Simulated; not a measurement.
# SnB$_{2}$SiH$_{8}$: molecular dynamics (part 2 of 5)

The same run, continued: SnB$_{2}$SiH$_{8}$; RKS r2SCAN-D4/def2-SVP. It belongs to a series of runs on one base structure; here: dynamics from the highest image of the converged band.

Geometry of the input (Å):
```
B  -0.6199  1.7211  -0.4908
B  -0.1693  0.5172  0.3812
Si -0.1930  -0.6172  2.0217
Sn 0.6910  -0.4944  -1.5342
H  -1.7195  1.1871  -0.7235
H  -0.3341  2.7333  -1.0648
H  1.2087  -0.5718  2.5501
H  -1.1173  -0.1094  3.0801
H  -0.5300  -2.0472  1.7400
H  0.6447  0.4028  -2.9925
H  -0.1184  -1.9841  -1.7904
H  2.3342  -0.7925  -1.1429
```

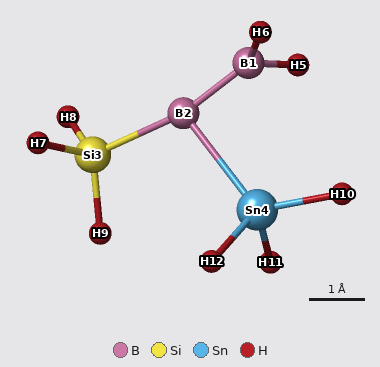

**Figure 1.** The geometry at step 140 of the log (ball-and-stick view, seen at a tilt; atoms are numbered from 1 in the order of the input).

The program's output, continued
```
md step   106: t =    53.00 fs  T =    77.4 K  F+E_penalty+E_count = -15186.24576666 eV  E_kin = 0.100077 eV  conserved = -15186.14568980 eV  (31 SCF iters)
md step   107: t =    53.50 fs  T =    76.4 K  F+E_penalty+E_count = -15186.24444522 eV  E_kin = 0.098756 eV  conserved = -15186.14568949 eV  (31 SCF iters)
md step   108: t =    54.00 fs  T =    74.9 K  F+E_penalty+E_count = -15186.24251555 eV  E_kin = 0.096830 eV  conserved = -15186.14568539 eV  (24 SCF iters)
md step   109: t =    54.50 fs  T =    73.0 K  F+E_penalty+E_count = -15186.24004690 eV  E_kin = 0.094370 eV  conserved = -15186.14567739 eV  (24 SCF iters)
md step   110: t =    55.00 fs  T =    70.8 K  F+E_penalty+E_count = -15186.23716956 eV  E_kin = 0.091503 eV  conserved = -15186.14566611 eV  (23 SCF iters)
md step   111: t =    55.50 fs  T =    68.4 K  F+E_penalty+E_count = -15186.23406477 eV  E_kin = 0.088412 eV  conserved = -15186.14565286 eV  (24 SCF iters)
md step   112: t =    56.00 fs  T =    66.0 K  F+E_penalty+E_count = -15186.23094399 eV  E_kin = 0.085305 eV  conserved = -15186.14563947 eV  (24 SCF iters)
md step   113: t =    56.50 fs  T =    63.7 K  F+E_penalty+E_count = -15186.22802016 eV  E_kin = 0.082392 eV  conserved = -15186.14562798 eV  (24 SCF iters)
md step   114: t =    57.00 fs  T =    61.8 K  F+E_penalty+E_count = -15186.22547597 eV  E_kin = 0.079856 eV  conserved = -15186.14562016 eV  (22 SCF iters)
md step   115: t =    57.50 fs  T =    60.2 K  F+E_penalty+E_count = -15186.22343577 eV  E_kin = 0.077819 eV  conserved = -15186.14561724 eV  (23 SCF iters)
md step   116: t =    58.00 fs  T =    59.0 K  F+E_penalty+E_count = -15186.22194657 eV  E_kin = 0.076327 eV  conserved = -15186.14561954 eV  (22 SCF iters)
md step   117: t =    58.50 fs  T =    58.3 K  F+E_penalty+E_count = -15186.22097266 eV  E_kin = 0.075346 eV  conserved = -15186.14562650 eV  (23 SCF iters)
md step   118: t =    59.00 fs  T =    57.8 K  F+E_penalty+E_count = -15186.22040476 eV  E_kin = 0.074768 eV  conserved = -15186.14563663 eV  (23 SCF iters)
md step   119: t =    59.50 fs  T =    57.6 K  F+E_penalty+E_count = -15186.22008281 eV  E_kin = 0.074435 eV  conserved = -15186.14564788 eV  (23 SCF iters)
md step   120: t =    60.00 fs  T =    57.4 K  F+E_penalty+E_count = -15186.21982776 eV  E_kin = 0.074170 eV  conserved = -15186.14565815 eV  (23 SCF iters)
md step   121: t =    60.50 fs  T =    57.1 K  F+E_penalty+E_count = -15186.21947650 eV  E_kin = 0.073811 eV  conserved = -15186.14566543 eV  (23 SCF iters)
md step   122: t =    61.00 fs  T =    56.7 K  F+E_penalty+E_count = -15186.21891411 eV  E_kin = 0.073246 eV  conserved = -15186.14566810 eV  (27 SCF iters)
md step   123: t =    61.50 fs  T =    56.0 K  F+E_penalty+E_count = -15186.21809787 eV  E_kin = 0.072432 eV  conserved = -15186.14566561 eV  (30 SCF iters)
md step   124: t =    62.00 fs  T =    55.2 K  F+E_penalty+E_count = -15186.21706809 eV  E_kin = 0.071409 eV  conserved = -15186.14565864 eV  (30 SCF iters)
md step   125: t =    62.50 fs  T =    54.4 K  F+E_penalty+E_count = -15186.21594240 eV  E_kin = 0.070295 eV  conserved = -15186.14564740 eV  (23 SCF iters)
md step   126: t =    63.00 fs  T =    53.6 K  F+E_penalty+E_count = -15186.21489995 eV  E_kin = 0.069266 eV  conserved = -15186.14563430 eV  (23 SCF iters)
md step   127: t =    63.50 fs  T =    53.0 K  F+E_penalty+E_count = -15186.21414944 eV  E_kin = 0.068528 eV  conserved = -15186.14562158 eV  (23 SCF iters)
md step   128: t =    64.00 fs  T =    52.8 K  F+E_penalty+E_count = -15186.21389336 eV  E_kin = 0.068282 eV  conserved = -15186.14561157 eV  (23 SCF iters)
md step   129: t =    64.50 fs  T =    53.1 K  F+E_penalty+E_count = -15186.21429097 eV  E_kin = 0.068685 eV  conserved = -15186.14560624 eV  (23 SCF iters)
md step   130: t =    65.00 fs  T =    54.0 K  F+E_penalty+E_count = -15186.21542708 eV  E_kin = 0.069820 eV  conserved = -15186.14560682 eV  (24 SCF iters)
md step   131: t =    65.50 fs  T =    55.5 K  F+E_penalty+E_count = -15186.21729198 eV  E_kin = 0.071678 eV  conserved = -15186.14561374 eV  (23 SCF iters)
md step   132: t =    66.00 fs  T =    57.4 K  F+E_penalty+E_count = -15186.21977602 eV  E_kin = 0.074150 eV  conserved = -15186.14562612 eV  (23 SCF iters)
md step   133: t =    66.50 fs  T =    59.6 K  F+E_penalty+E_count = -15186.22268166 eV  E_kin = 0.077039 eV  conserved = -15186.14564232 eV  (24 SCF iters)
md step   134: t =    67.00 fs  T =    62.0 K  F+E_penalty+E_count = -15186.22575053 eV  E_kin = 0.080091 eV  conserved = -15186.14565981 eV  (23 SCF iters)
md step   135: t =    67.50 fs  T =    64.2 K  F+E_penalty+E_count = -15186.22870335 eV  E_kin = 0.083028 eV  conserved = -15186.14567580 eV  (23 SCF iters)
md step   136: t =    68.00 fs  T =    66.2 K  F+E_penalty+E_count = -15186.23128505 eV  E_kin = 0.085597 eV  conserved = -15186.14568756 eV  (24 SCF iters)
md step   137: t =    68.50 fs  T =    67.8 K  F+E_penalty+E_count = -15186.23330797 eV  E_kin = 0.087615 eV  conserved = -15186.14569299 eV  (23 SCF iters)
md step   138: t =    69.00 fs  T =    68.8 K  F+E_penalty+E_count = -15186.23468411 eV  E_kin = 0.088993 eV  conserved = -15186.14569120 eV  (29 SCF iters)
md step   139: t =    69.50 fs  T =    69.4 K  F+E_penalty+E_count = -15186.23543909 eV  E_kin = 0.089756 eV  conserved = -15186.14568276 eV  (30 SCF iters)
md step   140: t =    70.00 fs  T =    69.7 K  F+E_penalty+E_count = -15186.23570352 eV  E_kin = 0.090034 eV  conserved = -15186.14566955 eV  (29 SCF iters)
md step   141: t =    70.50 fs  T =    69.6 K  F+E_penalty+E_count = -15186.23568247 eV  E_kin = 0.090028 eV  conserved = -15186.14565462 eV  (22 SCF iters)
md step   142: t =    71.00 fs  T =    69.6 K  F+E_penalty+E_count = -15186.23560838 eV  E_kin = 0.089967 eV  conserved = -15186.14564142 eV  (23 SCF iters)
md step   143: t =    71.50 fs  T =    69.7 K  F+E_penalty+E_count = -15186.23568765 eV  E_kin = 0.090055 eV  conserved = -15186.14563289 eV  (22 SCF iters)
md step   144: t =    72.00 fs  T =    70.0 K  F+E_penalty+E_count = -15186.23605378 eV  E_kin = 0.090423 eV  conserved = -15186.14563093 eV  (22 SCF iters)
md step   145: t =    72.50 fs  T =    70.5 K  F+E_penalty+E_count = -15186.23673798 eV  E_kin = 0.091102 eV  conserved = -15186.14563591 eV  (27 SCF iters)
md step   146: t =    73.00 fs  T =    71.2 K  F+E_penalty+E_count = -15186.23766408 eV  E_kin = 0.092018 eV  conserved = -15186.14564649 eV  (22 SCF iters)
md step   147: t =    73.50 fs  T =    72.0 K  F+E_penalty+E_count = -15186.23866879 eV  E_kin = 0.093009 eV  conserved = -15186.14566011 eV  (23 SCF iters)
md step   148: t =    74.00 fs  T =    72.6 K  F+E_penalty+E_count = -15186.23954112 eV  E_kin = 0.093867 eV  conserved = -15186.14567369 eV  (23 SCF iters)
md step   149: t =    74.50 fs  T =    73.0 K  F+E_penalty+E_count = -15186.24007051 eV  E_kin = 0.094386 eV  conserved = -15186.14568431 eV  (24 SCF iters)
md step   150: t =    75.00 fs  T =    73.0 K  F+E_penalty+E_count = -15186.24009243 eV  E_kin = 0.094403 eV  conserved = -15186.14568987 eV  (23 SCF iters)
md step   151: t =    75.50 fs  T =    72.6 K  F+E_penalty+E_count = -15186.23952125 eV  E_kin = 0.093832 eV  conserved = -15186.14568948 eV  (24 SCF iters)
md step   152: t =    76.00 fs  T =    71.7 K  F+E_penalty+E_count = -15186.23836454 eV  E_kin = 0.092681 eV  conserved = -15186.14568350 eV  (23 SCF iters)
md step   153: t =    76.50 fs  T =    70.4 K  F+E_penalty+E_count = -15186.23671773 eV  E_kin = 0.091044 eV  conserved = -15186.14567329 eV  (23 SCF iters)
md step   154: t =    77.00 fs  T =    68.9 K  F+E_penalty+E_count = -15186.23474305 eV  E_kin = 0.089082 eV  conserved = -15186.14566139 eV  (24 SCF iters)
md step   155: t =    77.50 fs  T =    67.3 K  F+E_penalty+E_count = -15186.23263580 eV  E_kin = 0.086987 eV  conserved = -15186.14564908 eV  (23 SCF iters)
md step   156: t =    78.00 fs  T =    65.7 K  F+E_penalty+E_count = -15186.23059239 eV  E_kin = 0.084954 eV  conserved = -15186.14563884 eV  (23 SCF iters)
md step   157: t =    78.50 fs  T =    64.3 K  F+E_penalty+E_count = -15186.22877704 eV  E_kin = 0.083145 eV  conserved = -15186.14563195 eV  (23 SCF iters)
md step   158: t =    79.00 fs  T =    63.2 K  F+E_penalty+E_count = -15186.22730015 eV  E_kin = 0.081671 eV  conserved = -15186.14562915 eV  (23 SCF iters)
md step   159: t =    79.50 fs  T =    62.3 K  F+E_penalty+E_count = -15186.22620731 eV  E_kin = 0.080577 eV  conserved = -15186.14563035 eV  (23 SCF iters)
md step   160: t =    80.00 fs  T =    61.8 K  F+E_penalty+E_count = -15186.22548065 eV  E_kin = 0.079846 eV  conserved = -15186.14563473 eV  (23 SCF iters)
md step   161: t =    80.50 fs  T =    61.4 K  F+E_penalty+E_count = -15186.22505123 eV  E_kin = 0.079410 eV  conserved = -15186.14564107 eV  (23 SCF iters)
md step   162: t =    81.00 fs  T =    61.2 K  F+E_penalty+E_count = -15186.22481857 eV  E_kin = 0.079171 eV  conserved = -15186.14564798 eV  (23 SCF iters)
md step   163: t =    81.50 fs  T =    61.1 K  F+E_penalty+E_count = -15186.22467362 eV  E_kin = 0.079020 eV  conserved = -15186.14565398 eV  (23 SCF iters)
md step   164: t =    82.00 fs  T =    61.0 K  F+E_penalty+E_count = -15186.22452146 eV  E_kin = 0.078863 eV  conserved = -15186.14565802 eV  (23 SCF iters)
md step   165: t =    82.50 fs  T =    60.8 K  F+E_penalty+E_count = -15186.22429859 eV  E_kin = 0.078640 eV  conserved = -15186.14565892 eV  (24 SCF iters)
md step   166: t =    83.00 fs  T =    60.6 K  F+E_penalty+E_count = -15186.22398587 eV  E_kin = 0.078328 eV  conserved = -15186.14565739 eV  (24 SCF iters)
md step   167: t =    83.50 fs  T =    60.3 K  F+E_penalty+E_count = -15186.22360883 eV  E_kin = 0.077956 eV  conserved = -15186.14565329 eV  (23 SCF iters)
these checks for a lower state are left out or cut short: starts, cluster_reference, orbital_swaps, neighbouring_geometries, increment
1259 factors; their error is unknown
mean field -15186.15567666 eV, -558.0809275711 hartree, gradient 1.3e-5 eV, S^2 0.000000; 0 other end points of the search recorded, 0 dependent functions left out
the calculation of the forces begins
reference -15186.15569034 eV, -558.0809280741 hartree; 27, 27 occupied and 85, 85 virtual orbitals, 1259 factors
1259 factors; their error is unknown
mean field evaluation 1152: about -15186.1937 eV, gradient 1.5e0 eV
mean field -15186.15567666 eV, -558.0809275711 hartree, gradient 1.4e-5 eV, S^2 0.000000; 1 other end points of the search recorded, 0 dependent functions left out
the calculation of the forces begins
reference -15186.15569034 eV, -558.0809280741 hartree; 27, 27 occupied and 85, 85 virtual orbitals, 1259 factors
md step   168: t =    84.00 fs  T =    60.0 K  F+E_penalty+E_count = -15186.22323425 eV  E_kin = 0.077587 eV  conserved = -15186.14564737 eV  (28 SCF iters)
```

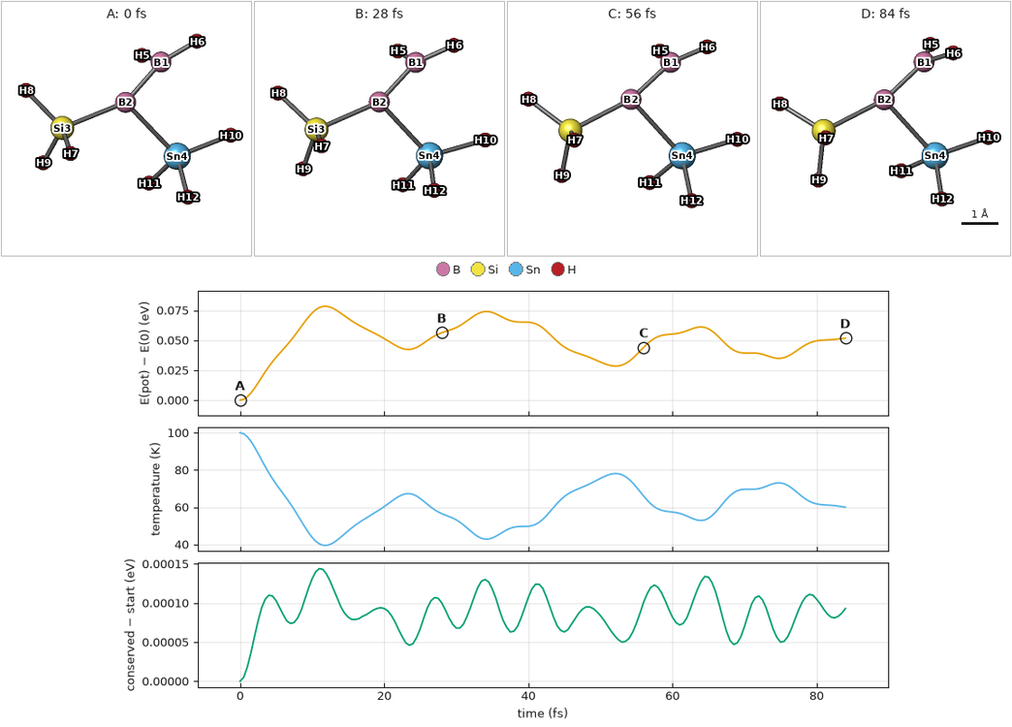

**Figure 2.** Frames of the molecular dynamics (ball-and-stick, seen at a tilt) above the curves, on which the letters mark them. The trajectory kept here has 169 frames over 84 fs. The temperature starts at 100 K, ranges from 39 to 100 K and averages 65 K over the second half. The potential energy ends 0.052 eV above its first value. The conserved quantity stays within 0.00014 eV. After an unweighted best fit of the last frame on the first, the root-mean-square displacement is 0.47 Å, and H9 has moved furthest (0.84 Å).

```
Total energy: -15186.22324793 eV, -558.0834107697 hartree
Atom 0 at    -0.614347     1.749424    -0.622396 Å, force    -0.096051    -0.205680     0.319405 eV/Å
Atom 1 at    -0.250676     0.556384     0.361600 Å, force    -0.349248     0.094858    -0.232323 eV/Å
Atom 2 at    -0.127331    -0.655238     1.943706 Å, force     0.255134     0.048050     0.198691 eV/Å
Atom 3 at     0.677160    -0.493626    -1.499395 Å, force    -0.398136     0.184522    -0.185027 eV/Å
Atom 4 at    -1.573900     1.758724    -1.374887 Å, force     0.125699    -0.048638     0.131681 eV/Å
Atom 5 at     0.176492     2.656308    -0.730291 Å, force     0.124742     0.125805    -0.078411 eV/Å
Atom 6 at     1.022587    -0.166867     2.774419 Å, force    -0.057692     0.148143     0.020717 eV/Å
Atom 7 at    -1.354832    -0.708204     2.796815 Å, force    -0.003674     0.069648    -0.058911 eV/Å
Atom 8 at     0.267445    -2.051587     1.600185 Å, force    -0.108169    -0.127285    -0.120653 eV/Å
Atom 9 at     0.598562     0.289908    -3.021790 Å, force     0.149546     0.012894     0.025405 eV/Å
Atom 10 at    -0.421780    -1.807540    -1.610639 Å, force     0.159335    -0.134719     0.011793 eV/Å
Atom 11 at     2.265098    -0.910550    -1.080556 Å, force     0.198514    -0.167597    -0.032366 eV/Å
Dipole moment:     0.109682    -0.144831    -0.002722 e Å
```

Trajectory as extended XYZ (Å, eV, eV/Å), 63 of the 169 frames kept, from step=0 to step=168
```
12
Properties=species:S:1:pos:R:3:forces:R:3 step=0 time_fs=0.0 energy=-15186.27500 temperature=100.0
B    -0.6199    1.7211   -0.4908   -0.0023  -0.0014  -0.0009
B    -0.1693    0.5172    0.3812    0.0006   0.0014   0.0015
Si   -0.1930   -0.6172    2.0217    0.0003   0.0007  -0.0003
Sn    0.6910   -0.4944   -1.5342    0.0003   0.0006  -0.0004
H    -1.7195    1.1871   -0.7235    0.0002   0.0009  -0.0004
H    -0.3341    2.7333   -1.0648    0.0008  -0.0002  -0.0003
H     1.2087   -0.5718    2.5501   -0.0004  -0.0012  -0.0001
H    -1.1173   -0.1094    3.0801    0.0009  -0.0004   0.0005
H    -0.5300   -2.0472    1.7400   -0.0007  -0.0002   0.0000
H     0.6447    0.4028   -2.9925   -0.0003  -0.0004  -0.0003
H    -0.1184   -1.9841   -1.7904    0.0005   0.0000   0.0001
H     2.3342   -0.7925   -1.1429    0.0001   0.0002   0.0005
12
Properties=species:S:1:pos:R:3:forces:R:3 step=3 time_fs=1.5 energy=-15186.26910 temperature=95.5
B    -0.6186    1.7208   -0.4949    0.0526   0.0916  -0.0127
B    -0.1677    0.5188    0.3830    0.0006   0.0394  -0.0780
Si   -0.1914   -0.6171    2.0184    0.0155  -0.2751   0.0238
Sn    0.6895   -0.4941   -1.5332    0.2171  -0.0628   0.0415
H    -1.7172    1.1825   -0.7264    0.0033   0.0371  -0.0094
H    -0.3221    2.7428   -1.0612   -0.0609  -0.1604   0.0558
H     1.2087   -0.5770    2.5609   -0.0571   0.0338  -0.0243
H    -1.1299   -0.1162    3.0670    0.0042  -0.0059   0.0117
H    -0.5115   -2.0651    1.7355    0.0217   0.2292   0.0292
H     0.6775    0.4006   -2.9918   -0.0385   0.0023  -0.0219
H    -0.0818   -2.0041   -1.7860   -0.0503   0.0253  -0.0134
H     2.3408   -0.8008   -1.1377   -0.1081   0.0455  -0.0021
12
Properties=species:S:1:pos:R:3:forces:R:3 step=5 time_fs=2.5 energy=-15186.26059 temperature=88.9
B    -0.6178    1.7207   -0.4977    0.0795   0.1160   0.0005
B    -0.1667    0.5200    0.3842   -0.0006   0.0647  -0.1293
Si   -0.1903   -0.6172    2.0163    0.0255  -0.4142   0.0458
Sn    0.6886   -0.4939   -1.5326    0.3393  -0.1040   0.0587
H    -1.7155    1.1798   -0.7285    0.0041   0.0590  -0.0144
H    -0.3147    2.7474   -1.0582   -0.0905  -0.2271   0.0706
H     1.2081   -0.5800    2.5679   -0.0848   0.0565  -0.0369
H    -1.1383   -0.1208    3.0584    0.0080  -0.0098   0.0169
H    -0.4990   -2.0746    1.7328    0.0254   0.3382   0.0401
H     0.6989    0.3991   -2.9915   -0.0628   0.0009  -0.0303
H    -0.0580   -2.0172   -1.7832   -0.0803   0.0474  -0.0212
H     2.3441   -0.8059   -1.1342   -0.1629   0.0725  -0.0005
12
Properties=species:S:1:pos:R:3:forces:R:3 step=8 time_fs=4.0 energy=-15186.24694 temperature=78.4
B    -0.6164    1.7207   -0.5018    0.0958   0.0690   0.0635
B    -0.1651    0.5219    0.3856   -0.0051   0.0999  -0.1993
Si   -0.1886   -0.6175    2.0131    0.0330  -0.5218   0.0869
Sn    0.6872   -0.4936   -1.5317    0.4764  -0.1578   0.0641
H    -1.7130    1.1769   -0.7318    0.0019   0.0861  -0.0200
H    -0.3053    2.7502   -1.0525   -0.1059  -0.2350   0.0451
H     1.2057   -0.5835    2.5777   -0.1002   0.0889  -0.0456
H    -1.1507   -0.1279    3.0457    0.0164  -0.0154   0.0210
H    -0.4798   -2.0826    1.7294    0.0106   0.4025   0.0382
H     0.7299    0.3970   -2.9916   -0.0974  -0.0067  -0.0323
H    -0.0237   -2.0359   -1.7794   -0.1202   0.0858  -0.0311
H     2.3461   -0.8122   -1.1290   -0.2054   0.1043   0.0096
12
Properties=species:S:1:pos:R:3:forces:R:3 step=11 time_fs=5.5 energy=-15186.23581 temperature=69.8
B    -0.6148    1.7209   -0.5058    0.0819  -0.0656   0.1673
B    -0.1636    0.5239    0.3867   -0.0120   0.1252  -0.2539
Si   -0.1869   -0.6183    2.0100    0.0271  -0.4947   0.1332
Sn    0.6859   -0.4933   -1.5307    0.5534  -0.1949   0.0453
H    -1.7105    1.1758   -0.7355   -0.0063   0.1038  -0.0231
H    -0.2980    2.7482   -1.0460   -0.0851  -0.1372  -0.0313
H     1.2011   -0.5851    2.5865   -0.0802   0.1182  -0.0396
H    -1.1627   -0.1353    3.0335    0.0265  -0.0196   0.0219
H    -0.4603   -2.0822    1.7268   -0.0257   0.3363   0.0128
H     0.7587    0.3946   -2.9925   -0.1297  -0.0193  -0.0231
H     0.0080   -2.0527   -1.7763   -0.1557   0.1245  -0.0391
H     2.3437   -0.8163   -1.1235   -0.1943   0.1234   0.0297
12
Properties=species:S:1:pos:R:3:forces:R:3 step=14 time_fs=7.0 energy=-15186.22550 temperature=61.8
B    -0.6130    1.7209   -0.5094    0.0492  -0.2264   0.2752
B    -0.1621    0.5263    0.3872   -0.0187   0.1308  -0.2835
Si   -0.1852   -0.6194    2.0070    0.0096  -0.3470   0.1786
Sn    0.6847   -0.4931   -1.5297    0.5752  -0.2110   0.0080
H    -1.7082    1.1770   -0.7397   -0.0214   0.1107  -0.0239
H    -0.2926    2.7432   -1.0401   -0.0418   0.0148  -0.1284
H     1.1949   -0.5841    2.5944   -0.0316   0.1424  -0.0211
H    -1.1742   -0.1431    3.0218    0.0357  -0.0219   0.0214
H    -0.4415   -2.0748    1.7244   -0.0753   0.1566  -0.0321
H     0.7848    0.3919   -2.9938   -0.1588  -0.0337  -0.0074
H     0.0363   -2.0669   -1.7740   -0.1885   0.1556  -0.0456
H     2.3372   -0.8177   -1.1174   -0.1337   0.1292   0.0587
```

Timing: the r2SCAN-D4/def2-SVP dynamics run behind this (12 atoms in its input) took 9.3 min (wall time) on 2 threads of Intel Xeon Platinum 8259CL (Skylake/Cascade Lake), with a peak memory of 0.2 GiB. The command was `dft run input.yaml --threads 2 --pin off --max-ram 3072MiB --backend cpu --events-out ev --progress --plain --runs-dir out`. The host was shared, and the program was a development build.
